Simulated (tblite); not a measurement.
# Run report: C3H10ClGaS, geometry relaxation

The run: geometry relaxation of C3H10ClGaS. Method and program: GFN2-xTB geometry optimisation, gas phase (tblite 0.8.0).

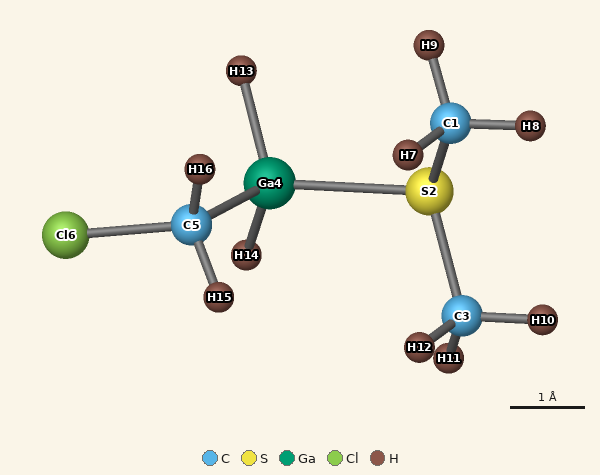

The input geometry (ball-and-stick view, seen at a tilt; atoms are numbered from 1 in the order of the input). Sticks mark near contacts.

The input
```
{"job": {"xc": "GFN2-xTB", "basis": "xTB", "kind": "relax"}, "charge": 0, "multiplicity": 1}
C     -1.502600     1.280200     0.593100
S     -1.183600    -0.443100     0.352100
C     -1.393600    -0.880400    -1.345100
Ga     0.922200    -0.872200     0.950200
C      2.141300     0.356400    -0.017200
Cl     3.824800    -0.118300     0.265600
H     -0.822100     1.884700    -0.041300
H     -2.553900     1.505000     0.309800
H     -1.354200     1.545700     1.661300
H     -2.453900    -0.667100    -1.644500
H     -1.191700    -1.957800    -1.491700
H     -0.714400    -0.280900    -1.973900
H      1.085000    -0.649300     2.553400
H      1.289400    -2.403200     0.579200
H      1.921100     0.312600    -1.108900
H      1.978600     1.396500     0.346400
```

The first line tells a small driver script what to run in tblite; the rest is the geometry in Å.

Hardware: 1 CPU thread, shared host.

Launched with:
```bash
OMP_NUM_THREADS=1 python <driver script> task.json out
```

Log
```
step      E/eV     max force
  0    -556.73576    3.214
  1    -557.07068    2.414
  2    -557.34544    1.059
  3    -557.42528    0.721
  4    -557.48993    0.470
  5    -557.52809    0.477
  6    -557.57076    0.499
  7    -557.61082    0.491
  8    -557.64536    0.430
  9    -557.67056    0.443
 10    -557.69249    0.444
 11    -557.71907    0.419
 12    -557.74979    0.474
 13    -557.77488    0.366
 14    -557.79315    0.320
 15    -557.80565    0.223
 16    -557.81258    0.199
 17    -557.81768    0.180
 18    -557.82211    0.176
 19    -557.82623    0.166
 20    -557.82990    0.153
 21    -557.83365    0.150
 22    -557.83826    0.198
 23    -557.84357    0.249
 24    -557.84803    0.213
 25    -557.85066    0.136
 26    -557.85227    0.091
 27    -557.85368    0.099
 28    -557.85485    0.087
 29    -557.85565    0.083
 30    -557.85627    0.069
 31    -557.85699    0.069
 32    -557.85797    0.092
 33    -557.85918    0.093
 34    -557.86037    0.087
 35    -557.86134    0.066
 36    -557.86210    0.080
 37    -557.86273    0.087
 38    -557.86326    0.063
 39    -557.86371    0.050
 40    -557.86411    0.045
 41    -557.86450    0.068
 42    -557.86500    0.079
 43    -557.86573    0.070
 44    -557.86651    0.070
 45    -557.86699    0.045
 46    -557.86719    0.023
 47    -557.86728    0.019
 48    -557.86736    0.022
 49    -557.86747    0.025
 50    -557.86759    0.026
 51    -557.86773    0.028
 52    -557.86794    0.043
 53    -557.86832    0.058
 54    -557.86886    0.057
 55    -557.86936    0.054
 56    -557.86967    0.040
 57    -557.86981    0.030
 58    -557.86988    0.029
 59    -557.87001    0.024
 60    -557.87023    0.045
 61    -557.87049    0.057
 62    -557.87071    0.046
 63    -557.87087    0.029
 64    -557.87099    0.036
 65    -557.87110    0.033
 66    -557.87120    0.019
 67    -557.87124    0.016
 68    -557.87127    0.013
 69    -557.87130    0.014
 70    -557.87134    0.016
 71    -557.87140    0.018
 72    -557.87145    0.016
 73    -557.87149    0.013
 74    -557.87151    0.015
 75    -557.87154    0.017
 76    -557.87159    0.020
 77    -557.87166    0.019
 78    -557.87173    0.020
 79    -557.87177    0.017
 80    -557.87180    0.017
 81    -557.87183    0.021
 82    -557.87188    0.023
 83    -557.87193    0.019
 84    -557.87197    0.015
 85    -557.87200    0.018
 86    -557.87203    0.018
 87    -557.87207    0.018
 88    -557.87209    0.012
 89    -557.87211    0.011
 90    -557.87213    0.014
 91    -557.87215    0.013
 92    -557.87217    0.014
 93    -557.87219    0.009
 94    -557.87219    0.006
 95    -557.87220    0.006
 96    -557.87220    0.006
 97    -557.87221    0.007
 98    -557.87221    0.006
 99    -557.87222    0.005
100    -557.87222    0.004
101    -557.87222    0.004
102    -557.87222    0.005
103    -557.87223    0.005
104    -557.87223    0.005
105    -557.87224    0.004
106    -557.87224    0.003
107    -557.87224    0.003
```

Trajectory as extended XYZ (Å, eV, eV/Å), 12 frames, from step=0 to step=107
```
16
Properties=species:S:1:pos:R:3:forces:R:3 step=0 energy=-556.73576
C    -1.5026    1.2802    0.5931   -0.2930   1.6570  -0.5210
S    -1.1836   -0.4431    0.3521   -1.5700  -1.3270   1.4910
C    -1.3936   -0.8804   -1.3451   -0.6300   0.4170  -1.7160
Ga    0.9222   -0.8722    0.9502    2.5670  -1.3170   1.4160
C     2.1413    0.3564   -0.0172   -0.9930   0.6720  -0.5220
Cl    3.8248   -0.1183    0.2656   -0.1660  -0.0350   0.0450
H    -0.8221    1.8847   -0.0413   -0.3290  -0.1680   0.3910
H    -2.5539    1.5050    0.3098    0.6230  -0.1450   0.2120
H    -1.3542    1.5457    1.6613    0.0090  -0.4010  -0.6650
H    -2.4539   -0.6671   -1.6445    0.8740  -0.2210   0.2130
H    -1.1917   -1.9578   -1.4917   -0.0090   0.5820   0.3250
H    -0.7144   -0.2809   -1.9739   -0.2280  -0.3020   0.0630
H     1.0850   -0.6493    2.5534   -0.4470  -0.0860  -0.5950
H     1.2894   -2.4032    0.5792   -0.5250   0.4610   0.0780
H     1.9211    0.3126   -1.1089    0.5880   0.3930   0.2470
H     1.9786    1.3965    0.3464    0.5290  -0.1790  -0.4630
16
Properties=species:S:1:pos:R:3:forces:R:3 step=9 energy=-557.67056
C    -1.5275    1.2669    0.5629    0.0830  -0.0030   0.0220
S    -1.3065   -0.5312    0.4450   -0.0580  -0.1240   0.1420
C    -1.4268   -0.8458   -1.3383    0.1030  -0.0250   0.0090
Ga    1.2703   -0.9797    1.0651   -0.2770  -0.0090  -0.0150
C     2.0385    0.4727   -0.1103   -0.1240  -0.0620   0.0530
Cl    3.6547   -0.2265    0.3664   -0.2380  -0.2030   0.1930
H    -0.8119    1.7925   -0.0559    0.1500  -0.0230  -0.1550
H    -2.5397    1.5452    0.2938   -0.0770  -0.1030  -0.0340
H    -1.3425    1.5076    1.6032   -0.0170   0.0370   0.1170
H    -2.4320   -0.6564   -1.6942   -0.1070   0.0460   0.0910
H    -1.1860   -1.8962   -1.4541   -0.0080  -0.1230  -0.0400
H    -0.7116   -0.2534   -1.8941    0.1460   0.1610   0.0160
H     1.0226   -0.6670    2.6008    0.2110  -0.0880  -0.3790
H     1.2186   -2.4801    0.5692    0.1160   0.3660   0.1100
H     2.0124    0.4512   -1.2005    0.0660   0.0770  -0.0460
H     2.0598    1.5091    0.2295    0.0320   0.0750  -0.0830
16
Properties=species:S:1:pos:R:3:forces:R:3 step=19 energy=-557.82623
C    -1.5050    1.2256    0.5640    0.0120  -0.0750   0.0250
S    -1.3507   -0.5852    0.5010   -0.0560   0.0320  -0.0420
C    -1.4056   -0.8429   -1.2987    0.0240  -0.0170   0.0790
Ga    1.1571   -0.9221    0.9948    0.0130  -0.0900   0.1000
C     1.9795    0.5185   -0.1490    0.0120  -0.0650   0.0340
Cl    3.4623   -0.3470    0.4989    0.0490   0.0580  -0.0120
H    -0.7715    1.7015   -0.0802    0.0770  -0.0660  -0.0600
H    -2.5129    1.4947    0.2684   -0.0440   0.0180  -0.0250
H    -1.3305    1.5206    1.5931    0.0020  -0.0060   0.0850
H    -2.4088   -0.6238   -1.6462   -0.0470   0.0240  -0.0250
H    -1.1738   -1.8881   -1.4742    0.0070  -0.0760   0.0150
H    -0.6761   -0.2176   -1.8053    0.0690   0.0650   0.0650
H     1.1146   -0.6650    2.5222   -0.0370   0.0750  -0.0970
H     1.2509   -2.4025    0.5523   -0.0980   0.0920  -0.0980
H     2.0736    0.4892   -1.2366    0.0340   0.0330   0.0070
H     2.0892    1.5531    0.1841   -0.0160  -0.0030  -0.0530
16
Properties=species:S:1:pos:R:3:forces:R:3 step=29 energy=-557.85565
C    -1.4962    1.1920    0.5735    0.0000   0.0060   0.0230
S    -1.4026   -0.6199    0.5390   -0.0350   0.0500  -0.0560
C    -1.3942   -0.8471   -1.2624    0.0070  -0.0200   0.0070
Ga    1.1263   -0.9060    0.9719   -0.0200  -0.0290   0.0200
C     1.9827    0.5155   -0.1618    0.0040   0.0170  -0.0230
Cl    3.4532   -0.3321    0.5347   -0.0270   0.0370  -0.0180
H    -0.7302    1.6072   -0.0796    0.0070   0.0050   0.0400
H    -2.4878    1.5000    0.2545    0.0070  -0.0090  -0.0120
H    -1.3254    1.5062    1.5989    0.0190  -0.0010   0.0290
H    -2.3799   -0.6074   -1.6514    0.0160   0.0160   0.0120
H    -1.1659   -1.8907   -1.4593    0.0220  -0.0220   0.0180
H    -0.6347   -0.2059   -1.7076    0.0120  -0.0410   0.0100
H     1.0949   -0.5903    2.4799   -0.0390  -0.0390  -0.0310
H     1.1680   -2.3519    0.4420   -0.0110   0.0080   0.0160
H     2.1134    0.4842   -1.2448    0.0210   0.0010  -0.0220
H     2.0710    1.5550    0.1610    0.0170   0.0200  -0.0140
16
Properties=species:S:1:pos:R:3:forces:R:3 step=38 energy=-557.86326
C    -1.4888    1.1934    0.5924    0.0050  -0.0020   0.0040
S    -1.4278   -0.6196    0.5472    0.0000   0.0350  -0.0430
C    -1.3791   -0.8608   -1.2508    0.0080  -0.0010   0.0080
Ga    1.0997   -0.8920    0.9422    0.0000  -0.0460   0.0430
C     1.9775    0.5305   -0.1860    0.0110   0.0070  -0.0080
Cl    3.4370   -0.3067    0.5415   -0.0230  -0.0140   0.0140
H    -0.7009    1.5994   -0.0410   -0.0110   0.0040   0.0240
H    -2.4689    1.5203    0.2556    0.0280   0.0080   0.0130
H    -1.3265    1.4935    1.6247   -0.0190  -0.0040  -0.0060
H    -2.3498   -0.6035   -1.6663    0.0370  -0.0100  -0.0040
H    -1.1611   -1.9115   -1.4276   -0.0210   0.0110   0.0070
H    -0.5925   -0.2410   -1.6808   -0.0060  -0.0280   0.0030
H     1.0397   -0.6133    2.4560    0.0150   0.0190  -0.0130
H     1.1329   -2.3433    0.4233    0.0230   0.0220  -0.0280
H     2.1334    0.4897   -1.2656   -0.0220  -0.0220  -0.0260
H     2.0676    1.5739    0.1239   -0.0260   0.0180   0.0120
16
Properties=species:S:1:pos:R:3:forces:R:3 step=48 energy=-557.86736
C    -1.4822    1.2036    0.6076   -0.0020   0.0050  -0.0040
S    -1.4375   -0.6092    0.5430    0.0010   0.0030  -0.0040
C    -1.3643   -0.8714   -1.2501   -0.0010   0.0050  -0.0080
Ga    1.0892   -0.8941    0.9375   -0.0050  -0.0080   0.0020
C     1.9587    0.5300   -0.1960    0.0070   0.0020  -0.0010
Cl    3.4160   -0.2961    0.5511   -0.0010   0.0110  -0.0040
H    -0.6780    1.6159   -0.0004   -0.0080  -0.0150   0.0110
H    -2.4520    1.5475    0.2592    0.0160  -0.0050  -0.0050
H    -1.3409    1.4830    1.6491   -0.0060  -0.0030  -0.0140
H    -2.3195   -0.5996   -1.6902    0.0190   0.0110   0.0040
H    -1.1729   -1.9313   -1.4019   -0.0090   0.0130  -0.0030
H    -0.5533   -0.2828   -1.6784   -0.0030  -0.0120   0.0150
H     1.0263   -0.6080    2.4472    0.0140  -0.0090   0.0080
H     1.1402   -2.3299    0.3832   -0.0040  -0.0020   0.0100
H     2.1200    0.4738   -1.2749   -0.0120  -0.0010  -0.0010
H     2.0424    1.5776    0.1026   -0.0070   0.0040  -0.0070
16
Properties=species:S:1:pos:R:3:forces:R:3 step=58 energy=-557.86988
C    -1.4789    1.2012    0.6096    0.0010   0.0040  -0.0010
S    -1.4484   -0.6115    0.5452    0.0280   0.0000   0.0060
C    -1.3514   -0.8677   -1.2474    0.0020   0.0030  -0.0040
Ga    1.0874   -0.8984    0.9461    0.0040  -0.0060  -0.0030
C     1.9333    0.5322   -0.2007    0.0000  -0.0040  -0.0030
Cl    3.4084   -0.2622    0.5430   -0.0130  -0.0040  -0.0120
H    -0.6511    1.6043    0.0276   -0.0090  -0.0040   0.0100
H    -2.4328    1.5565    0.2305    0.0090  -0.0140  -0.0040
H    -1.3682    1.4777    1.6553   -0.0040   0.0070  -0.0100
H    -2.2823   -0.5476   -1.7064    0.0100   0.0100   0.0140
H    -1.2088   -1.9346   -1.4019   -0.0040   0.0070  -0.0040
H    -0.5041   -0.3163   -1.6547   -0.0020  -0.0100   0.0070
H     1.0624   -0.6331    2.4606   -0.0240   0.0060   0.0040
H     1.1387   -2.3343    0.3888    0.0050   0.0080  -0.0020
H     2.0807    0.4555   -1.2807    0.0020   0.0040  -0.0010
H     2.0075    1.5872    0.0737   -0.0060  -0.0070   0.0030
16
Properties=species:S:1:pos:R:3:forces:R:3 step=68 energy=-557.87127
C    -1.4739    1.1972    0.6107   -0.0030  -0.0010   0.0000
S    -1.4365   -0.6155    0.5527    0.0020   0.0010   0.0020
C    -1.3389   -0.8635   -1.2404   -0.0020   0.0000  -0.0040
Ga    1.0913   -0.9024    0.9519    0.0000  -0.0050  -0.0080
C     1.9155    0.5299   -0.2082    0.0020   0.0020   0.0010
Cl    3.4011   -0.2520    0.5292   -0.0050   0.0040  -0.0060
H    -0.6351    1.6014    0.0460   -0.0050  -0.0030   0.0000
H    -2.4205    1.5425    0.2057    0.0020   0.0050   0.0010
H    -1.3896    1.4826    1.6561   -0.0070  -0.0050  -0.0020
H    -2.2550   -0.5021   -1.6977    0.0010   0.0030  -0.0040
H    -1.2368   -1.9330   -1.4062   -0.0090  -0.0010   0.0070
H    -0.4694   -0.3419   -1.6398    0.0010   0.0000   0.0040
H     1.0547   -0.6384    2.4667    0.0010   0.0070  -0.0060
H     1.1462   -2.3348    0.3886    0.0060  -0.0040   0.0050
H     2.0573    0.4525   -1.2890    0.0050  -0.0010   0.0020
H     1.9820    1.5864    0.0622    0.0110  -0.0010   0.0070
16
Properties=species:S:1:pos:R:3:forces:R:3 step=77 energy=-557.87166
C    -1.4770    1.1956    0.6118    0.0000  -0.0090   0.0010
S    -1.4384   -0.6177    0.5548   -0.0010   0.0170   0.0090
C    -1.3378   -0.8629   -1.2376   -0.0010  -0.0040  -0.0100
Ga    1.0932   -0.9043    0.9479   -0.0010  -0.0090  -0.0110
C     1.9147    0.5313   -0.2104    0.0020  -0.0020  -0.0030
Cl    3.4014   -0.2521    0.5214    0.0040  -0.0010   0.0020
H    -0.6315    1.5987    0.0560   -0.0130  -0.0010   0.0090
H    -2.4192    1.5411    0.1958    0.0120  -0.0040   0.0060
H    -1.4051    1.4804    1.6585   -0.0040  -0.0020  -0.0100
H    -2.2426   -0.4810   -1.7001   -0.0120   0.0060  -0.0020
H    -1.2584   -1.9336   -1.4042   -0.0040  -0.0160  -0.0030
H    -0.4555   -0.3590   -1.6312    0.0120   0.0020  -0.0040
H     1.0551   -0.6301    2.4597    0.0040   0.0040   0.0140
H     1.1560   -2.3412    0.3934   -0.0060   0.0180   0.0040
H     2.0554    0.4571   -1.2913    0.0040   0.0060  -0.0060
H     1.9821    1.5867    0.0641    0.0040  -0.0040   0.0030
16
Properties=species:S:1:pos:R:3:forces:R:3 step=87 energy=-557.87207
C    -1.4824    1.1924    0.6142    0.0010  -0.0020   0.0000
S    -1.4389   -0.6205    0.5542    0.0000   0.0070   0.0090
C    -1.3399   -0.8657   -1.2387    0.0010  -0.0020  -0.0080
Ga    1.0953   -0.8990    0.9463    0.0030  -0.0130  -0.0120
C     1.9215    0.5316   -0.2154    0.0070   0.0040   0.0080
Cl    3.4065   -0.2588    0.5135   -0.0040   0.0000  -0.0030
H    -0.6321    1.5993    0.0689   -0.0050   0.0010   0.0030
H    -2.4205    1.5369    0.1888    0.0050  -0.0050   0.0010
H    -1.4236    1.4755    1.6620    0.0000  -0.0050  -0.0060
H    -2.2345   -0.4611   -1.7024   -0.0010   0.0020   0.0030
H    -1.2870   -1.9382   -1.4064   -0.0020  -0.0010   0.0010
H    -0.4440   -0.3831   -1.6293    0.0010  -0.0010  -0.0060
H     1.0606   -0.6164    2.4573    0.0010   0.0040   0.0060
H     1.1567   -2.3381    0.3999   -0.0070   0.0080   0.0010
H     2.0647    0.4706   -1.2969   -0.0020  -0.0040   0.0080
H     1.9899    1.5834    0.0724    0.0020   0.0070  -0.0060
16
Properties=species:S:1:pos:R:3:forces:R:3 step=97 energy=-557.87221
C    -1.4835    1.1904    0.6148    0.0000   0.0010   0.0000
S    -1.4366   -0.6216    0.5538   -0.0030  -0.0040   0.0020
C    -1.3404   -0.8673   -1.2398    0.0000  -0.0010   0.0000
Ga    1.0968   -0.8965    0.9458    0.0010  -0.0050  -0.0020
C     1.9245    0.5351   -0.2136    0.0050  -0.0010   0.0010
Cl    3.4082   -0.2614    0.5118   -0.0030   0.0030  -0.0010
H    -0.6321    1.6005    0.0739    0.0010   0.0010  -0.0010
H    -2.4206    1.5330    0.1860   -0.0010   0.0000   0.0000
H    -1.4299    1.4716    1.6632    0.0000   0.0010   0.0000
H    -2.2317   -0.4533   -1.7016    0.0010  -0.0010   0.0000
H    -1.2990   -1.9404   -1.4071   -0.0010   0.0020  -0.0010
H    -0.4401   -0.3940   -1.6319   -0.0010  -0.0010  -0.0010
H     1.0636   -0.6108    2.4566   -0.0010  -0.0010   0.0030
H     1.1509   -2.3357    0.3993    0.0020   0.0070   0.0000
H     2.0656    0.4721   -1.2952   -0.0020   0.0000   0.0010
H     1.9967    1.5872    0.0724    0.0030  -0.0010  -0.0010
16
Properties=species:S:1:pos:R:3:forces:R:3 step=107 energy=-557.87224
C    -1.4839    1.1896    0.6149    0.0000   0.0010  -0.0010
S    -1.4376   -0.6226    0.5543    0.0020  -0.0010   0.0000
C    -1.3411   -0.8682   -1.2394   -0.0010   0.0000   0.0020
Ga    1.0968   -0.8948    0.9463    0.0010  -0.0020   0.0000
C     1.9256    0.5366   -0.2127    0.0010   0.0000   0.0000
Cl    3.4089   -0.2609    0.5115   -0.0010   0.0000   0.0010
H    -0.6315    1.5995    0.0754    0.0020   0.0000  -0.0020
H    -2.4200    1.5324    0.1843   -0.0030   0.0010   0.0000
H    -1.4319    1.4712    1.6632    0.0000   0.0000   0.0010
H    -2.2298   -0.4495   -1.7018   -0.0010   0.0000   0.0000
H    -1.3050   -1.9413   -1.4072   -0.0010   0.0000   0.0000
H    -0.4383   -0.3991   -1.6309    0.0010   0.0000   0.0000
H     1.0628   -0.6122    2.4578    0.0000  -0.0010   0.0000
H     1.1526   -2.3321    0.3963    0.0000   0.0010   0.0000
H     2.0642    0.4711   -1.2945    0.0010   0.0000   0.0000
H     2.0007    1.5890    0.0710   -0.0010   0.0010   0.0000
```

Results in brief

- outcome: converged
- total energy: −557.8722 eV
- wall time: 1.2 s
- peak memory: 0.18 GiB

Hardware: one thread of Arm Neoverse N1. The machine was shared with other jobs.
